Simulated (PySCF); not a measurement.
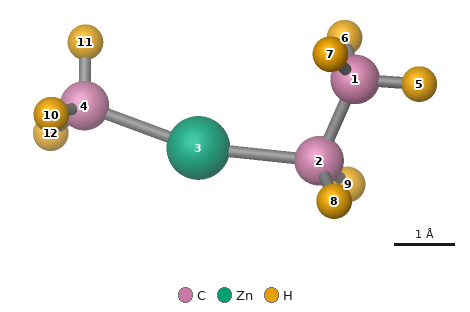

*The input geometry (ball-and-stick view, seen at a tilt; atoms are numbered from 1 in the order of the input). Sticks mark near contacts.*

## Geometry relaxation, with input and output: C₃H₈Zn

The run: geometry relaxation of C₃H₈Zn, SMILES C[CH2][Zn][CH3]. Method and program: PBE0-D3(BJ)/def2-SVP geometry optimisation, gas phase (PySCF 2.14.0).

## Input file
```
{"job": {"xc": "PBE0", "basis": "def2-SVP", "d3": "d3bj", "grid": 2, "kind": "geom"}, "charge": 0, "multiplicity": 1}
C     -0.206700     1.197361     1.579249
C      0.985634     0.370099     1.093464
Zn     0.443096    -0.623784    -0.628760
C     -0.549051    -1.373044    -2.263229
H      0.046650     1.735352     2.495893
H     -0.506749     1.935946     0.835784
H     -1.067340     0.564415     1.795684
H      1.283365    -0.311871     1.891011
H      1.830979     1.040878     0.935169
H     -0.942129    -2.368579    -2.077511
H     -1.393255    -0.732970    -2.507632
H      0.075500    -1.433803    -3.149122
```

The first line tells a small driver script what to run in PySCF; the rest is the geometry in Å.

Machine: 1 CPU thread, shared host.

Command:
```bash
OMP_NUM_THREADS=1 python <driver script> task.json out
```

## Output
```
step   0  E = -1897.77307480  max force = 0.021624
step   1  E = -1897.77993533  max force = 0.006491
step   2  E = -1897.78055318  max force = 0.004477
step   3  E = -1897.78081795  max force = 0.001148
step   4  E = -1897.78098168  max force = 0.001599
step   5  E = -1897.78102424  max force = 0.001459
step   6  E = -1897.78104046  max force = 0.000456
step   7  E = -1897.78104207  max force = 0.000127
optimisation converged
```

## Trajectory as extended XYZ (Å, eV, eV/Å), 8 frames, from step=0 to step=7
```
12
Properties=species:S:1:pos:R:3:forces:R:3 step=0 energy=-51641.03572
C    -0.2067    1.1974    1.5793    0.4881  -0.3327  -0.1851
C     0.9856    0.3701    1.0935   -0.7028  -0.3326  -0.8878
Zn    0.4431   -0.6238   -0.6288   -0.4163   0.1995   0.0457
C    -0.5491   -1.3730   -2.2632    0.8134   0.4520   1.1119
H     0.0466    1.7353    2.4959   -0.0329   0.2485   0.3348
H    -0.5068    1.9360    0.8358   -0.2183   0.3085  -0.2118
H    -1.0673    0.5644    1.7957   -0.4023  -0.1352   0.1027
H     1.2834   -0.3119    1.8910    0.1883  -0.4238   0.1560
H     1.8310    1.0409    0.9352    0.4178   0.1275  -0.2287
H    -0.9421   -2.3686   -2.0775   -0.1591  -0.5041   0.1985
H    -1.3933   -0.7330   -2.5076   -0.3883   0.3853  -0.0265
H     0.0755   -1.4338   -3.1491    0.4125   0.0070  -0.4095
12
Properties=species:S:1:pos:R:3:forces:R:3 step=1 energy=-51641.22240
C    -0.2030    1.2092    1.5973    0.1247  -0.0523   0.0010
C     0.9269    0.3447    1.0229   -0.3338   0.0905  -0.0595
Zn    0.3005   -0.5629   -0.6171    0.0763  -0.0426  -0.0252
C    -0.4980   -1.3682   -2.2242    0.0022   0.1545   0.2021
H     0.1053    1.7310    2.5194   -0.0320   0.0368   0.0315
H    -0.5283    1.9851    0.8861   -0.0539   0.0341   0.0059
H    -1.0904    0.6086    1.8532   -0.0573   0.0250   0.0150
H     1.2434   -0.3790    1.7933    0.0990  -0.0866  -0.1021
H     1.7978    0.9915    0.8220    0.0879  -0.1178  -0.0788
H    -0.8755   -2.3851   -2.0358    0.0327  -0.0532   0.0291
H    -1.3641   -0.7593   -2.5320   -0.0285   0.0141  -0.0328
H     0.1858   -1.4156   -3.0850    0.0827  -0.0024   0.0138
12
Properties=species:S:1:pos:R:3:forces:R:3 step=2 energy=-51641.23921
C    -0.2055    1.2161    1.6061    0.1442  -0.0402   0.0270
C     0.9047    0.3408    1.0049   -0.2302   0.1262   0.0495
Zn    0.2841   -0.5570   -0.6200    0.0262  -0.0077  -0.0020
C    -0.4904   -1.3631   -2.2140   -0.0536   0.0290   0.0020
H     0.1200    1.7307    2.5276   -0.0061   0.0060   0.0031
H    -0.5389    2.0031    0.9094   -0.0027  -0.0056  -0.0054
H    -1.0999    0.6296    1.8747   -0.0003  -0.0026  -0.0064
H     1.2362   -0.4030    1.7499    0.0334  -0.0282  -0.0231
H     1.7891    0.9628    0.7830    0.0331  -0.0306  -0.0200
H    -0.8544   -2.3854   -2.0209    0.0232  -0.0124  -0.0072
H    -1.3588   -0.7655   -2.5411    0.0101  -0.0234  -0.0259
H     0.2140   -1.4090   -3.0597    0.0229  -0.0104   0.0084
12
Properties=species:S:1:pos:R:3:forces:R:3 step=3 energy=-51641.24642
C    -0.1996    1.2314    1.6320    0.0538   0.0050   0.0382
C     0.8753    0.3457    0.9954   -0.0590   0.0376   0.0198
Zn    0.2531   -0.5478   -0.6278   -0.0292   0.0196   0.0067
C    -0.4871   -1.3710   -2.2253   -0.0273  -0.0242  -0.0465
H     0.1539    1.7329    2.5509    0.0078  -0.0099  -0.0108
H    -0.5381    2.0306    0.9512    0.0086  -0.0128  -0.0020
H    -1.0985    0.6584    1.9156    0.0132  -0.0041  -0.0075
H     1.2190   -0.4164    1.7170   -0.0016  -0.0015   0.0150
H     1.7707    0.9456    0.7544    0.0053   0.0131   0.0062
H    -0.8336   -2.3994   -2.0295    0.0124   0.0034  -0.0113
H    -1.3572   -0.7944   -2.5835    0.0178  -0.0199  -0.0116
H     0.2423   -1.4155   -3.0505   -0.0017  -0.0062   0.0037
12
Properties=species:S:1:pos:R:3:forces:R:3 step=4 energy=-51641.25087
C    -0.1893    1.2526    1.6693   -0.0339   0.0392   0.0364
C     0.8378    0.3538    0.9859    0.0822  -0.0675  -0.0517
Zn    0.2050   -0.5338   -0.6399   -0.0633   0.0364   0.0134
C    -0.4841   -1.3862   -2.2482    0.0228  -0.0404  -0.0274
H     0.2064    1.7324    2.5824    0.0116  -0.0123  -0.0111
H    -0.5321    2.0684    1.0110    0.0102  -0.0083  -0.0007
H    -1.0919    0.6969    1.9744    0.0124  -0.0046  -0.0029
H     1.1916   -0.4279    1.6827   -0.0233   0.0160   0.0305
H     1.7432    0.9316    0.7247   -0.0152   0.0328   0.0197
H    -0.8084   -2.4211   -2.0487   -0.0005   0.0079  -0.0049
H    -1.3542   -0.8391   -2.6477    0.0085  -0.0021  -0.0001
H     0.2762   -1.4274   -3.0458   -0.0116   0.0028  -0.0010
12
Properties=species:S:1:pos:R:3:forces:R:3 step=5 energy=-51641.25203
C    -0.1848    1.2597    1.6829   -0.0386   0.0284   0.0184
C     0.8254    0.3556    0.9818    0.0750  -0.0574  -0.0418
Zn    0.1829   -0.5272   -0.6448   -0.0454   0.0254   0.0094
C    -0.4831   -1.3927   -2.2582    0.0263  -0.0242  -0.0045
H     0.2291    1.7297    2.5927    0.0056  -0.0055  -0.0050
H    -0.5280    2.0819    1.0332    0.0043  -0.0019   0.0002
H    -1.0877    0.7100    1.9967    0.0048  -0.0019   0.0005
H     1.1794   -0.4301    1.6743   -0.0131   0.0105   0.0136
H     1.7318    0.9304    0.7169   -0.0102   0.0147   0.0114
H    -0.8000   -2.4295   -2.0573   -0.0030   0.0041  -0.0013
H    -1.3525   -0.8563   -2.6728    0.0004   0.0033   0.0001
H     0.2878   -1.4315   -3.0455   -0.0059   0.0045  -0.0011
12
Properties=species:S:1:pos:R:3:forces:R:3 step=6 energy=-51641.25247
C    -0.1824    1.2629    1.6897   -0.0123   0.0028  -0.0031
C     0.8200    0.3553    0.9788    0.0235  -0.0118  -0.0056
Zn    0.1678   -0.5222   -0.6469   -0.0147   0.0069   0.0020
C    -0.4824   -1.3959   -2.2633    0.0097  -0.0037   0.0067
H     0.2421    1.7271    2.5973   -0.0004   0.0011   0.0010
H    -0.5256    2.0886    1.0448    0.0001   0.0010   0.0000
H    -1.0851    0.7160    2.0086   -0.0003  -0.0004   0.0012
H     1.1727   -0.4313    1.6709   -0.0009   0.0008  -0.0018
H     1.7260    0.9304    0.7134   -0.0013  -0.0020   0.0007
H    -0.7959   -2.4336   -2.0621   -0.0015   0.0000  -0.0001
H    -1.3513   -0.8652   -2.6863   -0.0025   0.0024  -0.0013
H     0.2943   -1.4323   -3.0449    0.0007   0.0029   0.0003
12
Properties=species:S:1:pos:R:3:forces:R:3 step=7 energy=-51641.25252
C    -0.1823    1.2625    1.6896   -0.0013  -0.0026  -0.0047
C     0.8206    0.3547    0.9786    0.0065   0.0006   0.0031
Zn    0.1655   -0.5211   -0.6465   -0.0046   0.0013   0.0002
C    -0.4826   -1.3954   -2.2631    0.0001   0.0004   0.0035
H     0.2424    1.7268    2.5972   -0.0010   0.0014   0.0012
H    -0.5254    2.0882    1.0446   -0.0004   0.0006   0.0000
H    -1.0848    0.7155    2.0087   -0.0006   0.0000   0.0007
H     1.1728   -0.4319    1.6707    0.0002  -0.0009  -0.0019
H     1.7264    0.9299    0.7132    0.0002  -0.0022  -0.0007
H    -0.7960   -2.4332   -2.0623    0.0000  -0.0004  -0.0005
H    -1.3513   -0.8650   -2.6868   -0.0006   0.0004  -0.0013
H     0.2950   -1.4308   -3.0439    0.0014   0.0014   0.0004
```

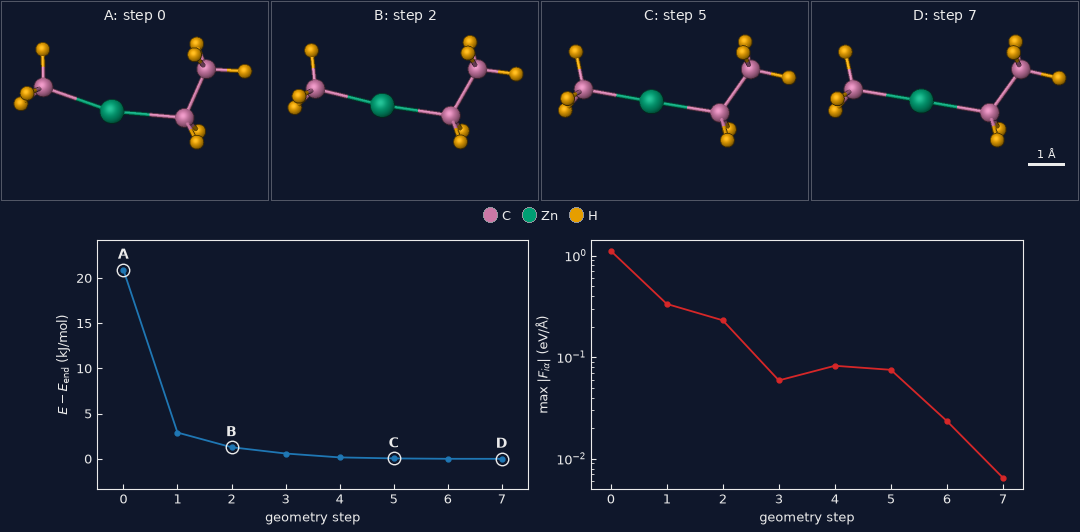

*Frames of the relaxation (ball-and-stick view, seen at a tilt) above the curves, on which the letters mark them (steps are counted from 0).*

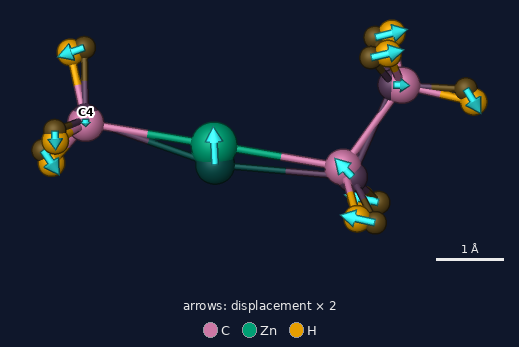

*Start (faint) and end (solid) with the displacements as teal arrows, magnified 2 times (ball-and-stick view, seen at a tilt). The two geometries are laid on each other by the best rigid fit.*

After 7 geometry steps the energy has fallen by 20.9 kJ/mol. Largest force component: 1.1 eV/Å at the start, 0.0065 eV/Å at the end. The atom that moves furthest after the best rigid fit is Zn3 (0.30 Å). Largest moves by element: Zn 0.30 Å, H 0.28 Å, C 0.20 Å. Among the contacts that change: Zn3–C4 2.054 → 1.949 Å, C2–Zn3 2.061 → 1.959 Å, C2–H8 1.091 → 1.105 Å, C1–H5 1.093 → 1.104 Å. Among the angles that change: C2–Zn3–C4 165.5° → 179.9°, C1–C2–Zn3 108.7° → 115.6°, Zn3–C2–H8 112.4° → 107.9°. (Atoms are counted from 1 in the order of the input.)

## Summary

| quantity | value |
| --- | --- |
| outcome | converged |
| total energy | −1897.781042 hartree |
| dipole moment | 0.11 D |
| point group | C1 |
| wall time | 45 s |
| peak memory | 0.57 GiB |

Hardware used: one thread of Arm Neoverse V2. The machine was shared with other jobs.
